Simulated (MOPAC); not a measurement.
# Frequency calculation, with input and output: CH$_{5}$ClGeO$_{2}$ (part 1 of 3)

The run: frequency calculation of CH$_{5}$ClGeO$_{2}$, SMILES C[O][GeH]([OH])[Cl]. Method and program: PM6-DH2, closed shell, dispersion DH2 (MOPAC 23.2.5).

The geometry was optimised with PM6-DH2.

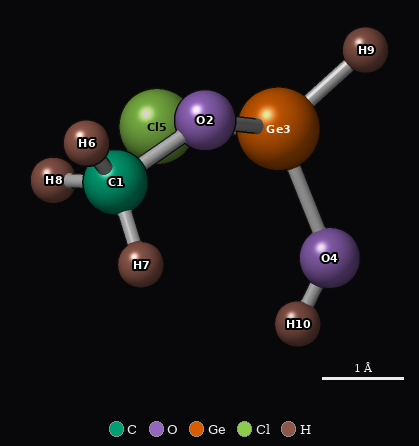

Fig. 1: The input geometry (ball-and-stick view, seen at a tilt; atoms are numbered from 1 in the order of the input). Sticks mark near contacts. Bond lengths as drawn: Cl–Ge 2.15 Å, C–H 1.10 Å, C–O 1.41 Å, Ge–H 1.46 Å, Ge–O 1.74 to 1.76 Å and H–O 0.92 Å.

## Results in brief

| quantity | value |
| --- | --- |
| outcome | converged |
| heat of formation | −142.46 kcal/mol |
| basis functions | 30 |
| zero-point energy | 0.056834 hartree |
| wavenumbers, lowest and highest | 73 and 2750 cm⁻¹ |
| hardware | 1 thread of Arm Neoverse N1, 54 GiB of memory available, shared host |
| peak memory | 0.098 GiB |

MOPAC's energies along a path are heats of formation.

## The input (mol.mop)
```
PM6-DH2 THERMO(298,398,100) FORCE AUX(PRECISION=6) THREADS=1
frequencies of CH5ClGeO2
C[O][GeH]([OH])[Cl]
C     -0.717677 +1    -1.262550 +1    -0.609531 +1
O     -0.386042 +1    -0.554442 +1     0.567026 +1
Ge     0.520285 +1     0.942810 +1     0.698250 +1
O      2.099227 +1     0.743954 +1    -0.017148 +1
Cl    -0.426460 +1     2.236580 +1    -0.733074 +1
H     -1.417416 +1    -2.040806 +1    -0.268547 +1
H      0.182305 +1    -1.720634 +1    -1.036426 +1
H     -1.209778 +1    -0.601539 +1    -1.335083 +1
H      0.642584 +1     1.319792 +1     2.108169 +1
H      2.375613 +1     0.546676 +1    -0.870771 +1
```

Command:
```bash
mopac mol.mop
```

## Log
```
MOPAC v23.2.5
PM6-DH2 CALCULATION RESULTS

 *  PM6-DH2    - CORRECT DISPERSION AND HYDROGEN BOND TERMS USING PM6-DH2
 *  FORCE      - FORCE CALCULATION SPECIFIED
 *  THREADS=1  - MULTI-THREADING NOT USED
 *  AUX        - OUTPUT AUXILIARY INFORMATION
 *  THERMO     - THERMODYNAMIC QUANTITIES TO BE CALCULATED
PM6-DH2 THERMO(298,398,100) FORCE AUX(PRECISION=6) THREADS=1
 frequencies of CH5ClGeO2
 C[O][GeH]([OH])[Cl]
   ATOM   CHEMICAL          X               Y               Z
  NUMBER   SYMBOL      (ANGSTROMS)     (ANGSTROMS)     (ANGSTROMS)

     1       C         -0.71767700  *  -1.26255000  *  -0.60953100  *
     2       O         -0.38604200  *  -0.55444200  *   0.56702600  *
     3      Ge          0.52028500  *   0.94281000  *   0.69825000  *
     4       O          2.09922700  *   0.74395400  *  -0.01714800  *
     5      Cl         -0.42646000  *   2.23658000  *  -0.73307400  *
     6       H         -1.41741600  *  -2.04080600  *  -0.26854700  *
     7       H          0.18230500  *  -1.72063400  *  -1.03642600  *
     8       H         -1.20977800  *  -0.60153900  *  -1.33508300  *
     9       H          0.64258400  *   1.31979200  *   2.10816900  *
    10       H          2.37561300  *   0.54667600  *  -0.87077100  *

          CARTESIAN COORDINATES

    NO.       ATOM           X           Y           Z

     1         C         -0.7177     -1.2626     -0.6095
     2         O         -0.3860     -0.5544      0.5670
     3        Ge          0.5203      0.9428      0.6983
     4         O          2.0992      0.7440     -0.0171
     5        Cl         -0.4265      2.2366     -0.7331
     6         H         -1.4174     -2.0408     -0.2685
     7         H          0.1823     -1.7206     -1.0364
     8         H         -1.2098     -0.6015     -1.3351
     9         H          0.6426      1.3198      2.1082
    10         H          2.3756      0.5467     -0.8708

           Empirical Formula: C H5 O2 Ge Cl  =    10 atoms

      MOLECULAR POINT GROUP   :   C1

      RHF CALCULATION, NO. OF DOUBLY OCCUPIED LEVELS = 16

          *********************************************
          *                                           *
          *                 WARNING                   *
          *                                           *
          *********************************************

          Dispersion parameters missing for Germanium

          *********************************************
          *                                           *
          *              END OF WARNING               *
          *                                           *
          *********************************************

          HEAT OF FORMATION =    -142.455728 KCALS/MOLE

          CARTESIAN COORDINATE DERIVATIVES

   NUMBER  ATOM         X            Y            Z

     1       C     -0.002978     0.014407    -0.020425
     2       O     -0.005905    -0.005075     0.000504
     3      Ge     -0.003794    -0.006955     0.008371
     4       O     -0.000905     0.003029    -0.006741
     5      Cl      0.001253     0.000608     0.001226
     6       H      0.000679    -0.001323     0.006743
     7       H      0.008334    -0.001853     0.017920
     8       H      0.002173    -0.007511    -0.005091
     9       H     -0.000271     0.003838    -0.001739
    10       H      0.001414     0.000836    -0.000775

 DIPOLE           X         Y         Z       TOTAL
 POINT-CHG.     0.721    -1.399    -0.662     1.708
 HYBRID        -0.719     0.465    -0.134     0.866
 SUM            0.003    -0.934    -0.796     1.227

          GRADIENT NORM =   0.03790

          MOLECULAR WEIGHT =  157.09

          ROTATIONAL CONSTANTS IN CM(-1)

          A =    0.10081228   B =    0.07656767   C =    0.05623715

           PRINCIPAL MOMENTS OF INERTIA IN UNITS OF 10**(-40)*GRAM-CM**2

          A =      277.6720   B =      365.5949   C =      497.7626

          ORIENTATION OF MOLECULE IN FORCE CALCULATION

    NO.       ATOM         X         Y         Z

     1          C      -1.9277   -1.5006   -0.2051
     2          O      -0.5150   -1.5006   -0.2051
     3         Ge       0.5576   -0.1114   -0.2051
     4          O       0.2327    0.8876   -1.5983
     5         Cl      -0.2083    1.1214    1.3800
     6          H      -2.1981   -2.5549   -0.0410
     7          H      -2.3016   -1.1589   -1.1775
     8          H      -2.3161   -0.8779    0.6115
     9          H       1.9495   -0.5667   -0.2170
    10          H      -0.5122    1.3498   -1.8729

    FIRST DERIVATIVES WILL BE USED IN THE CALCULATION OF SECOND DERIVATIVES

          ESTIMATED TIME TO COMPLETE CALCULATION =        0.47 SECONDS

    FOR POINT-GROUP C1   THERE ARE   1 UNIQUE SYMMETRY FUNCTIONS.

 STEP:   1 TIME =     0.01 SECS, INTEGRAL =      0.01 TIME LEFT: 172799.98
 STEP:   2 TIME =     0.01 SECS, INTEGRAL =      0.02 TIME LEFT: 172799.97
 STEP:   3 TIME =     0.01 SECS, INTEGRAL =      0.03 TIME LEFT: 172799.96
 STEP:   4 TIME =     0.01 SECS, INTEGRAL =      0.04 TIME LEFT: 172799.95
 STEP:   5 TIME =     0.01 SECS, INTEGRAL =      0.05 TIME LEFT: 172799.95
 STEP:   6 TIME =     0.01 SECS, INTEGRAL =      0.06 TIME LEFT: 172799.93
 STEP:   7 TIME =     0.01 SECS, INTEGRAL =      0.07 TIME LEFT: 172799.93
 STEP:   8 TIME =     0.01 SECS, INTEGRAL =      0.08 TIME LEFT: 172799.91
 STEP:   9 TIME =     0.01 SECS, INTEGRAL =      0.09 TIME LEFT: 172799.91
 STEP:  10 TIME =     0.01 SECS, INTEGRAL =      0.10 TIME LEFT: 172799.89
 STEP:  11 TIME =     0.01 SECS, INTEGRAL =      0.11 TIME LEFT: 172799.89
 STEP:  12 TIME =     0.01 SECS, INTEGRAL =      0.12 TIME LEFT: 172799.88
 STEP:  13 TIME =     0.01 SECS, INTEGRAL =      0.12 TIME LEFT: 172799.87
 STEP:  14 TIME =     0.01 SECS, INTEGRAL =      0.13 TIME LEFT: 172799.86
 STEP:  15 TIME =     0.01 SECS, INTEGRAL =      0.14 TIME LEFT: 172799.85
 STEP:  16 TIME =     0.01 SECS, INTEGRAL =      0.15 TIME LEFT: 172799.84
 STEP:  17 TIME =     0.01 SECS, INTEGRAL =      0.16 TIME LEFT: 172799.83
 STEP:  18 TIME =     0.01 SECS, INTEGRAL =      0.17 TIME LEFT: 172799.82
 STEP:  19 TIME =     0.01 SECS, INTEGRAL =      0.18 TIME LEFT: 172799.82
 STEP:  20 TIME =     0.01 SECS, INTEGRAL =      0.18 TIME LEFT: 172799.81
 STEP:  21 TIME =     0.01 SECS, INTEGRAL =      0.20 TIME LEFT: 172799.80
 STEP:  22 TIME =     0.01 SECS, INTEGRAL =      0.20 TIME LEFT: 172799.79
 STEP:  23 TIME =     0.01 SECS, INTEGRAL =      0.21 TIME LEFT: 172799.78
 STEP:  24 TIME =     0.01 SECS, INTEGRAL =      0.22 TIME LEFT: 172799.77
 STEP:  25 TIME =     0.01 SECS, INTEGRAL =      0.23 TIME LEFT: 172799.76
 STEP:  26 TIME =     0.01 SECS, INTEGRAL =      0.24 TIME LEFT: 172799.75
 STEP:  27 TIME =     0.01 SECS, INTEGRAL =      0.25 TIME LEFT: 172799.75
 STEP:  28 TIME =     0.01 SECS, INTEGRAL =      0.26 TIME LEFT: 172799.73
 STEP:  29 TIME =     0.01 SECS, INTEGRAL =      0.27 TIME LEFT: 172799.73
 STEP:  30 TIME =     0.01 SECS, INTEGRAL =      0.28 TIME LEFT: 172799.71

(To convert to Hartree/Bohr^2, multiply by (10^(-21) x N x a0^2)/(4.184 x 627.51) =  0.0642)

           FORCE MATRIX IN MILLIDYNES/ANGSTROM

                  C  1       O  2      Ge  3       O  4      Cl  5       H  6
 ------------------------------------------------------------------------------
     C    1  11.016166
     O    2   4.235869   8.156802
    Ge    3   0.570716   3.040713   8.258430
     O    4   0.062610   0.249605   3.314509   5.797836
    Cl    5   0.053433   0.243106   1.703065   0.261736   2.127723
     H    6   3.394273   0.799074   0.058804   0.015028   0.008251   4.191542
     H    7   3.403249   0.763355   0.078567   0.020100   0.005501   0.430820
     H    8   3.394213   0.744534   0.093243   0.011414   0.018483   0.427137
     H    9   0.072417   0.219044   3.180532   0.212595   0.199758   0.020928
     H   10   0.023823   0.059350   0.590388   2.795654   0.059520   0.005410

                  H  7       H  8       H  9       H 10
 ------------------------------------------------------
     H    7   4.173031
     H    8   0.430937   4.150800
     H    9   0.005933   0.006706   3.506722
     H   10   0.009531   0.005246   0.066660   3.263879

          HEAT OF FORMATION =    -142.455728 KCALS/MOLE

          ZERO POINT ENERGY      35.664 KCAL/MOL

           NORMAL COORDINATE ANALYSIS (Total motion = 1 Angstrom)

   Root No.       1         2         3         4         5         6         7         8

                 1 A       2 A       3 A       4 A       5 A       6 A       7 A       8 A

                  73.0     100.5     127.7     146.8     185.8     281.4     341.2     374.6

   x  C    1   -0.0047   -0.0037    0.0082    0.0062   -0.0091   -0.0623    0.0084   -0.0241
   y  C    1    0.0301    0.0139    0.1034    0.0424   -0.0275   -0.0748    0.0011   -0.0200
   z  C    1    0.1239    0.0261   -0.0196   -0.0020   -0.0139   -0.0024    0.0041   -0.0051
   x  O    2   -0.0044   -0.0036    0.0110    0.0094   -0.0105   -0.0715    0.0084   -0.0221
   y  O    2    0.0103    0.0091    0.0157   -0.0259    0.0079    0.1043    0.0066    0.0126
   z  O    2   -0.0397    0.0075    0.0481    0.0224    0.1640   -0.0046   -0.0197    0.0166
   x Ge    3    0.0103    0.0050    0.0255    0.0258   -0.0083    0.0382    0.0046    0.0390
   y Ge    3   -0.0001    0.0020    0.0087   -0.0354    0.0062    0.0076   -0.0016   -0.0522
   z Ge    3   -0.0100   -0.0079   -0.0026    0.0006   -0.0272    0.0087   -0.0062   -0.0690
   x  O    4    0.0622    0.0158   -0.0667   -0.0776    0.0600   -0.0307   -0.0142    0.0062
   y  O    4    0.0234    0.0157   -0.0645    0.0868    0.0520   -0.0183   -0.0658    0.0330
   z  O    4   -0.0051   -0.0007   -0.0338    0.1084   -0.0138    0.0052   -0.0474    0.0153
   x Cl    5   -0.0472   -0.0147   -0.0286   -0.0229   -0.0040   -0.0047   -0.0157   -0.0607
   y Cl    5   -0.0284   -0.0216   -0.0397    0.0211   -0.0308   -0.0152    0.0164    0.1009
   z Cl    5   -0.0143    0.0018    0.0099   -0.0651   -0.0025   -0.0179    0.0315    0.1272
   x  H    6    0.0004   -0.0076   -0.0645   -0.0475    0.0001    0.0816    0.0158    0.0089
   y  H    6    0.0103    0.0605    0.1127    0.0550   -0.0496   -0.1154    0.0017   -0.0316
   z  H    6    0.0039    0.3195   -0.0831   -0.0128   -0.1395   -0.0172    0.0177   -0.0190
   x  H    7   -0.1172    0.0045    0.0684    0.0387    0.0853   -0.1056   -0.0047   -0.0244
   y  H    7    0.1765   -0.2542    0.1733    0.0666    0.0502   -0.1069   -0.0068   -0.0179
   z  H    7    0.2190   -0.0719   -0.0179   -0.0061   -0.0220    0.0033    0.0053   -0.0026
   x  H    8    0.1014   -0.0088    0.0130    0.0230   -0.1075   -0.1352    0.0197   -0.0394
   y  H    8   -0.0810    0.2384    0.0870    0.0566   -0.1089   -0.1320    0.0077   -0.0376
   z  H    8    0.2597   -0.1481   -0.0041   -0.0047    0.0021    0.0050    0.0039    0.0027
   x  H    9    0.0079    0.0039    0.0413    0.0213   -0.0227   -0.0017   -0.0241    0.0720
   y  H    9   -0.0072   -0.0008    0.0612   -0.0400   -0.0397   -0.0986   -0.0872    0.0799
   z  H    9    0.0060   -0.0089   -0.0128   -0.0662   -0.0454   -0.0273   -0.0314    0.1571
   x  H   10    0.0659    0.0140   -0.1013   -0.0777    0.1068   -0.0619    0.2109   -0.1539
   y  H   10    0.0151    0.0135   -0.1222    0.1957    0.1606   -0.0298    0.5482   -0.2656
   z  H   10   -0.0322   -0.0026   -0.0346    0.2845    0.0316    0.0615    0.3588   -0.0893

   Root No.       9        10        11        12        13        14        15        16

                 9 A      10 A      11 A      12 A      13 A      14 A      15 A      16 A

                 576.7     581.2     606.7     618.1     774.3    1099.1    1107.8    1168.1
```

The MOPAC run behind this (10 atoms in its input) took 0.32 s on one thread of Arm Neoverse N1. The machine was shared, so the time is rough.
